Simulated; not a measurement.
The Np¹⁴⁺ ion; electrons: [Xe] 4f14 5d10 6s1 (high spin). Computed with the in-house radial solver: scalar-relativistic Kohn-Sham, PBE, spin-polarised, spherical densities, finite nucleus.

Wanted: the radial spin density.

The curve integrates to 1 unpaired electron, held by 6s (+1). Its largest value, 1.31 electrons/bohr, lies near r = 1.2 bohr. Regions of the opposite sign hold 0.0036 electrons in all, from the polarisation of filled shells.

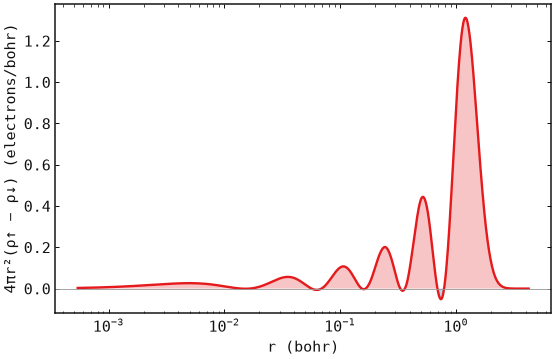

Cost: the run behind this took 0.44 s of wall time on one thread (processor not recorded).
